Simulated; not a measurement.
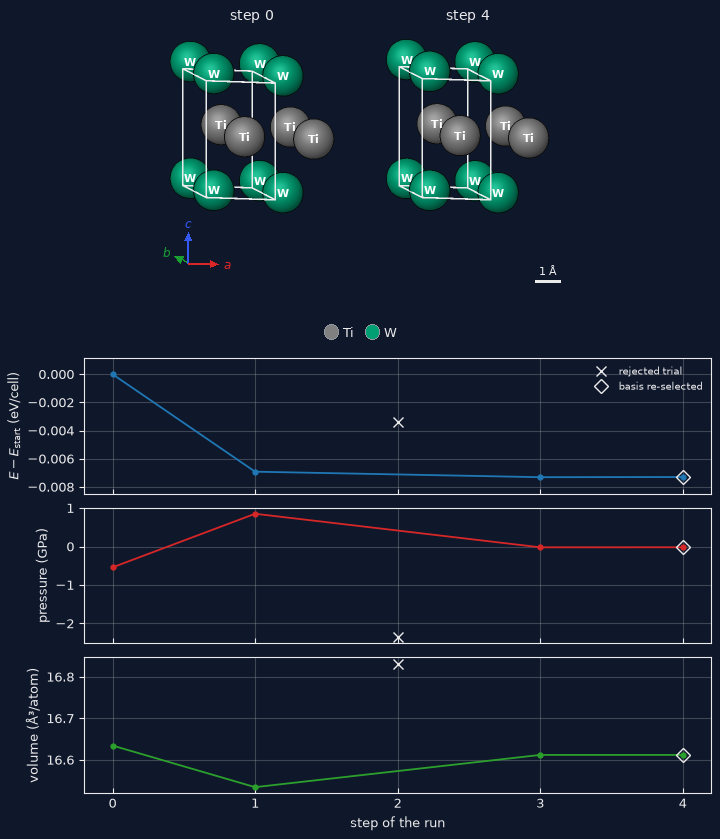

First and last geometry of a relaxation of a crystal of TiW (a generated structure, set up in P-6m2), with the history of the run. Style: spheres-only. Shown: the cell of the calculation, repeated 2 × 2 × 1 with one cell outlined, slightly off an axis.

Method: DFT PBE, scalar-relativistic, plane waves, PAW; settings changed.

Input file:
```yaml
crystal:
  lattice:
    - [2.8345525187, 0.0, 0.0]
    - [-1.4172762593, 2.4547944895, 0.0]
    - [0.0, 0.0, 4.7812198954]
  atoms:
    - { symbol: Ti, position: [0.6666666667, 0.3333333333, 0.5] }
    - { symbol: W, position: [0.3333333333, 0.6666666667, 0.0] }
basis:
  ecutwfc: 420
kpoints:
  mp_grid: { grid: [30, 30, 15] }
hamiltonian:
  xc: pbe
scf:
  occupations: { method: gaussian, width: 0.1 }
  mixing: { algorithm: anderson, beta: 0.1 }
  convergence: { dr2_threshold: 1.0e-06 }
output:
  forces: true
  eigenvalues: true
  stress: true
relax:
  adjacent_minimum: "off"
  f_tol: 0.01
  max_steps: 80
  cell: { stress_tol: 0.05 }
```

Run as
```bash
dft run input.yaml --threads 1 --pin off --max-ram 2560MiB --backend cpu --events-out ev --progress --plain --runs-dir out
```

Q: Read the history and describe the run.

A: It converged. After 2 accepted moves (4 points after the start) the energy has fallen by 7.3 meV per cell of the calculation. All forces vanish by symmetry, so only the cell relaxes. The pressure goes from −0.54 to −0.02 GPa. The line search rejected the trial step at point 2 of the run. The SCF was repeated once at an unchanged geometry on a basis and grid sized afresh for the cell, which shifted the energy by less than 0.05 meV per cell of the calculation at most. No atom moves by more than 0.005 Å relative to the cell. The drawn cell changes as follows: a = b 2.835 → 2.806 Å (−1.0 %), c 4.781 → 4.872 Å (+1.9 %); the volume changes by −0.1 %. Near-neighbour distances that change, for instance: W2–W2 2.835 → 2.806 Å, Ti1–Ti1 2.835 → 2.806 Å, Ti1–W2 2.897 → 2.925 Å. The space group stays P-6m2 (No. 187). The run took 81 s on 1 thread of AMD EPYC 9R45 96-Core Processor (Zen 5) (shared host), peak memory 0.79 GiB.
